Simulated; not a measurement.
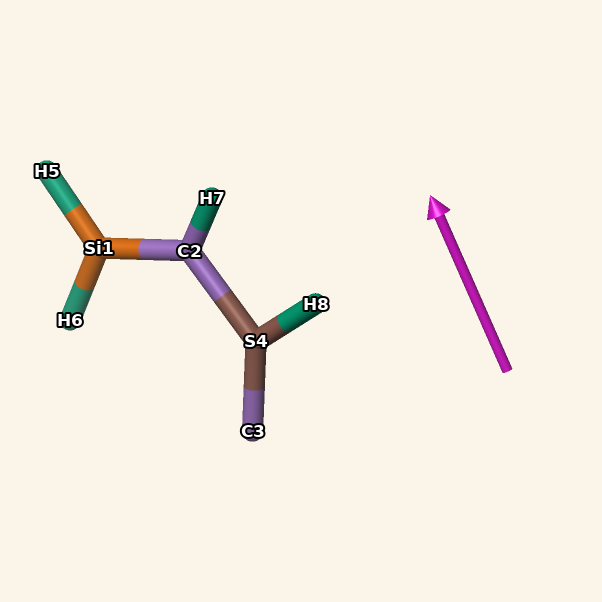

The arrow beside the molecule shows the direction of the dipole moment, from the negative to the positive end (its length means nothing). The geometry was computed by an optimisation with PBE-D4/def2-SVP. No frequency run is at hand to confirm it as a minimum. Properties computed with RKS PBE-D4/def2-SVP.

### How large is the dipole moment?

4.72 D; it points from the side of C3 to the side of H5 (the outermost atoms at the two ends).

Cost: the run behind this (8 atoms in its input) took 14 s (wall time) on 2 threads of Intel Xeon Platinum 8223CL. The host was shared with other jobs. The program was a development build.
